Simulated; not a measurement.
# 1 ML Fe on Mo(001), 3 substrate layers: parallel and opposed starts, part 2 of 2

Wanted: the moments of 1 ML Fe on Mo(001), 3 substrate layers and the energy of each order that was tried.

Plane-wave spin-polarised DFT; first run at PBE; each input names its own settings.

So far, largest site moment (μB): step 4 (order 1, typed as ferro +) 1.80.

### 5. Start 2: antiferro q=(1/2,1/2,0) +−

Level of this step: PBE; plane-wave spin-polarised DFT, collinear, PAW, self-consistent single point; PAW set soft_1.

Wavevectors q are in fractions of the reciprocal vectors of the first cell as typed.

Now an order with opposed moments, at the same cutoff and smearing.

The cell is doubled to 8 atoms to hold this order.

The input, input.yaml:

```yaml
crystal:
  lattice:
    - [6.29366, 0.0, 0.0]
    - [3.14683, 3.14683, 0.0]
    - [0.0, 0.0, 18.534941]
  atoms:
    - { symbol: Mo, position: [0.0, 0.0, 0.38572891] }
    - { symbol: Mo, position: [0.5, 0.0, 0.38572891] }
    - { symbol: Mo, position: [0.0, 0.5, 0.4595449] }
    - { symbol: Mo, position: [0.5, 0.5, 0.4595449] }
    - { symbol: Mo, position: [0.0, 0.0, 0.55035655] }
    - { symbol: Mo, position: [0.5, 0.0, 0.55035655] }
    - { symbol: Fe, position: [0.0, 0.5, 0.61436664], spin: 2.8 }
    - { symbol: Fe, position: [0.5, 0.5, 0.61436664], spin: -2.8 }
magnetization:
  spin_polarized: true
kpoints:
  mp_grid: { grid: [6, 12, 1] }
hamiltonian:
  xc: pbe
  pseudopotentials: { kind: paw, paw: { folder: soft_1 } }
scf:
  occupations: { method: fermi_dirac, width: 0.05 }
checkpoint:
  write: ground.run
  compress: false
  write_wavefunctions: false
  write_every: 100000
output:
  write_density: true
  write_potential: true
  elf: true
  volumetric_format: npy
```

On the command line:

```sh
$ dft run input.yaml --threads 4 --pin off --max-ram 8192MiB --backend cpu --events-out ev --progress --plain --runs-dir out
```

Numbers of over 12 decimals in the logs are rounded to 6 here.

The program printed:

```text
[...]
Crystal: 8 atoms, lattice volume = 367.086 Å³
Basis set: ecut = 420 eV, 7237 PW (Γ)
Bands: 73, of which v1, the nominal top of the filled ones, is band 58 counted from 1 (57 counted from 0)
Symmetry: 8 space group operations
[...]
k-points: 16 of 72
[...]
Starting moments: Σ|m| = 5.6 μB on 2 of 8 sites
Starting magnetic order: antiferromagnet; a translation exchanges its spin sublattices: spin-degenerate at every k-point
[...]
the translation (0.5, 0, 0) carries every atom to within crystal.symmetry.tolerance of an atom of its element with the starting moment reversed, but both spin channels are solved: the dense FFT box has an odd point count along it
SCF iter   1: F=—  HF=-38694.279314 eV  |F-HF|=—  |Δ(HF+E_count)|=         —  Δρ=3.00e-2 (↑3.00e-2 ↓3.00e-2)  dr2=4.16e1  dr2_m=1.60e-1  M=-0.000 μB ∫|m|=5.569 μB  β_m=0.30  ethr=3.10e-3  ⟨swp⟩=9.4  Hψ=10577  notcnv=0  defer=4
[...]
SCF iter  12: F=-38689.973229 eV  HF=-38689.973229 eV  |F-HF|=3.07e-9  |Δ(HF+E_count)|=   3.98e-8  Δρ=1.80e-6 (↑1.80e-6 ↓1.23e-6)  dr2=1.70e-8  dr2_m=4.61e-9  M=-0.000 μB ∫|m|=5.393 μB  ethr=5.52e-11  ⟨swp⟩=11.0  Hψ=8516  notcnv=0
SCF 1 converged in 12 iterations: F = -38689.973229 eV  dr2 = 1.70e-8
[...]
WARN: The output density's exchange-correlation potential varies sharply where the density is thin. Do not read a vacuum level from v_tot or v_xc, or from such a field of the output density. On a cell that repeats whose density bears no net charge and no dipole along the vacuum's axis use v_es (v_loc + v_h of the components); under efield.dipole_correction with no amplitude use v_es + v_field, which holds any externa [...]
SCF converged after 12 iterations
Magnetization: -0.0000 μB (58.0000 up, 58.0000 down)
Absolute magnetization: 5.4124 μB (∫|ρ↑−ρ↓|, with the PAW one-centre terms)
[...]
Per-site moments (μB) at R_I (Å): [(-1.2999934788683228e-6, 1.077500), (-1.2999934790641295e-6, 1.077500), (0.020907, 1.077500), (-0.020907, 1.077500), (-2.4028069832017973e-6, 1.040193), (-2.40280698419362e-6, 1.040193), (2.218073, 1.040193), (-2.218064, 1.040193)]
Free energy (F): -38689.973229 eV
[...]
Internal energy: -38689.909917 eV  (E = F + TS)
E sigma→0 (E₀):  -38689.941573 eV
Entropy (-TS):   -0.063312 eV (-7.914 meV/atom)
Fermi energy:    3.772136 eV
[...]
--- Band table (eV; the first three rows and the last of 32) ---
  k-point 0 ↑: bands = [... 54 lower, 3.3016, 3.3016, 3.7458, 3.9583, 3.9583, 4.2596, 4.4334, 4.5844, ... 11 higher]
  k-point 1 ↑: bands = [... 54 lower, 3.3188, 3.3325, 3.4575, 4.0259, 4.1517, 4.2506, 4.3625, 4.5892, ... 11 higher]
  k-point 2 ↑: bands = [... 54 lower, 3.1629, 3.3502, 3.4381, 3.7616, 3.9854, 4.3249, 4.4191, 4.6684, ... 11 higher]
  k-point 15 ↓: bands = [... 54 lower, 3.0310, 3.0571, 3.4088, 3.4926, 3.4941, 4.0051, 4.2422, 4.7225, ... 11 higher]
```

It took 45 s on 4 threads of Arm Neoverse V1, shared host; peak memory 1.3 GiB; 2.9 min of CPU time.

Site moment by atom:

```csv
atom,site moment (μB)
Mo1,0.00
Mo2,0.00
Mo3,0.02
Mo4,-0.02
Mo5,0.00
Mo6,0.00
Fe7,2.22
Fe8,-2.22
```

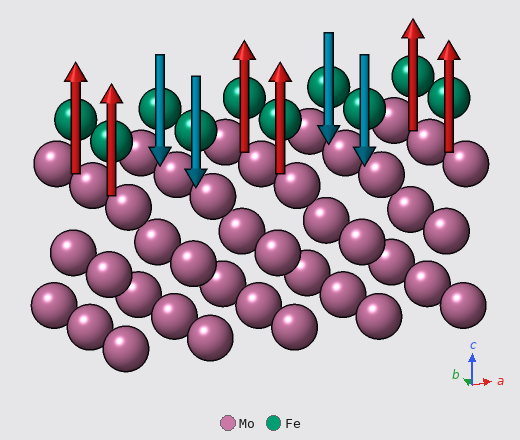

Site moment as arrows, the longest 2.22 μB. Up and down stand for the sign. Arrows give size and sign along the axis of quantisation, drawn up and down the page. The two directions have two colours. 2×2×1 cells are drawn. Some periodic images of atoms are drawn too.

The run ends antiferromagnetic, with moments up to 2.22 μB, 23.4 meV an atom below the first run in free energy.

### 6. Run 3 (antiferro q=(0,1/2,0) +−)

A self-consistent run from these starting moments shows which magnetic state they lead to.

This order needs a doubled cell of 8 atoms.

This run holds the same structure in another cell (a 6.294 → 3.147 Å, b 4.450 → 6.294 Å, γ 45.0 → 90.0°).

input.yaml, the sections that differ from step 5:

```yaml
crystal:
  lattice:
    - [3.14683, 0.0, 0.0]
    - [0.0, 6.29366, 0.0]
    - [0.0, 0.0, 18.534941]
  atoms:
    - { symbol: Mo, position: [0.0, 0.0, 0.38572891] }
    - { symbol: Mo, position: [0.0, 0.5, 0.38572891] }
    - { symbol: Mo, position: [0.5, 0.25, 0.4595449] }
    - { symbol: Mo, position: [0.5, 0.75, 0.4595449] }
    - { symbol: Mo, position: [0.0, 0.0, 0.55035655] }
    - { symbol: Mo, position: [0.0, 0.5, 0.55035655] }
    - { symbol: Fe, position: [0.5, 0.25, 0.61436664], spin: 2.8 }
    - { symbol: Fe, position: [0.5, 0.75, 0.61436664], spin: -2.8 }
kpoints:
  mp_grid: { grid: [12, 6, 1] }
# magnetization, hamiltonian, scf, checkpoint: as in step 5
# output: removed
```

The program printed:

```text
[...]
Crystal: 8 atoms, lattice volume = 367.086 Å³
Basis set: ecut = 420 eV, 7199 PW (Γ)
Bands: 73, of which v1, the nominal top of the filled ones, is band 58 counted from 1 (57 counted from 0)
Symmetry: 4 space group operations
[...]
k-points: 28 of 72
[...]
Starting moments: Σ|m| = 5.6 μB on 2 of 8 sites
[...]
Per-site moments (μB) at R_I (Å): [(-2.519233902870136e-6, 1.077500), (-2.519233902948941e-6, 1.077500), (0.00217345, 1.077500), (-0.00217109, 1.077500), (-1.719300571545611e-6, 1.040193), (-1.7193005726068482e-6, 1.040193), (2.166738, 1.040193), (-2.166730, 1.040193)]
Free energy (F): -38689.933372 eV
[...]
Internal energy: -38689.857614 eV  (E = F + TS)
E sigma→0 (E₀):  -38689.895493 eV
Entropy (-TS):   -0.075759 eV (-9.470 meV/atom)
Fermi energy:    3.820331 eV
[...]
[key lines of the parts left out:]
SCF converged after 13 iterations
Magnetization: -0.0000 μB (58.0000 up, 58.0000 down)
```

It took 58 s on 4 threads; peak memory 1.4 GiB.

Site moment by atom:

```
atom  site moment (μB)
 Mo1              0.00
 Mo2              0.00
 Mo3              0.00
 Mo4              0.00
 Mo5              0.00
 Mo6              0.00
 Fe7              2.17
 Fe8             -2.17
```

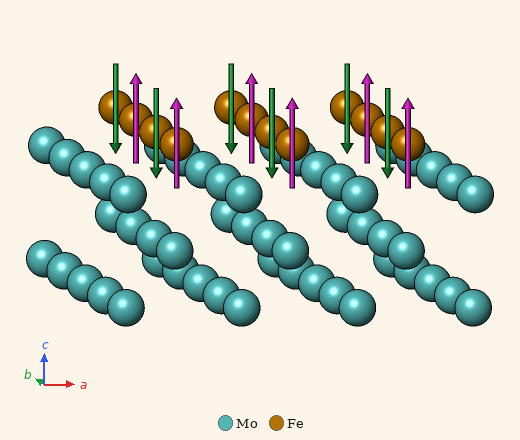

Site moment as arrows, the longest 2.17 μB. Up and down stand for the sign. Arrows give size and sign along the axis of quantisation, drawn up and down the page. The two directions have two colours. 3×2×1 cells are drawn. Some periodic images of atoms are drawn too.

The run ends antiferromagnetic, with moments up to 2.17 μB, 18.4 meV an atom below the first run in free energy.

### 7. The states side by side

Lowest of the starts tried; no proof of the ground state. Ranking, by row:

```csv
typed order,final state,order kept,energy over the lowest (meV an atom),energy (meV a magnetic atom),largest moment (μB),net moment (μB a cell),atoms
"antiferro q=(1/2,1/2,0) +-",antiferromagnetic,yes,0,0,2.218,0,8
"antiferro q=(0,1/2,0) +-",antiferromagnetic,yes,4.982,19.93,2.167,0,8
ferro +,ferromagnetic,yes,23.42,93.68,1.804,1.269,4
```

### 8. Against a Heisenberg model

Couplings from a run on the lowest state (constrained moments), the nearest shells, then any above a tenth of the largest J:

```csv
pair,distance (Å),mean J (meV),range within the shell (meV)
Fe–Fe,3.15,-10.2,0
Fe–Fe,4.45,-2.77,0
Fe–Fe,6.29,-0.362,0
```

With E = −Σ J e·e over ordered pairs, summed pair by pair out to 7.04 Å, the orders cost (meV a magnetic atom):

| typed order | self-consistent | from the couplings |
| --- | --- | --- |
| antiferro q=(1/2,1/2,0) +- | 0.0 | 0.0 |
| antiferro q=(0,1/2,0) +- | 19.9 | 12.0 |
| ferro + | 93.7 | 68.4 |

### 9. Summary of results

| Item | Value |
| --- | --- |
| lowest state found | antiferromagnetic (typed antiferro q=(1/2,1/2,0) +−) |
| largest site moment in that state | 2.22 μB |
| net moment a cell in that state | 0 μB |
| next state | antiferromagnetic, 19.9 meV a magnetic atom higher |

What this shows: Of the runs that finished, the antiferromagnetic state from the start «antiferro q=(1/2,1/2,0) +−» lies lowest, with moments up to 2.22 μB, 20 meV a magnetic atom below the next, another antiferromagnetic state. A coupling run on the lowest state with moments reads a negative rotation (-20 meV a cell at q = (0.00, 0.25, 0.00) of its cell, a point of a coarse mesh), so another order, collinear or not, may lie lower; for orders in the ranking the self-consistent energies outweigh this reading. The couplings rank the orders as the self-consistent runs do; the largest miss is 25.3 meV, on an order at 93.7 meV. These are free energies at a smearing of 0.05 eV; extrapolated to zero width the step to the next state is 23.0 meV a magnetic atom.

To bear in mind: Only free energies at a smearing of 0.05 eV are compared; with states at the Fermi level the differences shift at zero width. Only 3 distinct end states were reached, which is no proof of the ground state: further patterns and wavevectors are not in the ranking.

[Logs and program files are shortened in this print: banners, set-up blocks, solver, clock and traceback lines can be left out without a mark of their own.]

[Logs are printed without paths, hosts, clocks, repeated set-up lines and the standing remarks that a program may print on its own settings, such as how far it seeks lower states.]

[Hosts, paths, dates, database ids (printed as entryN), source tags and the programs' standing remarks are cut or masked in the printed files.]

[Where a cell is said to come from a database of computed structures, the database is the Materials Project.]
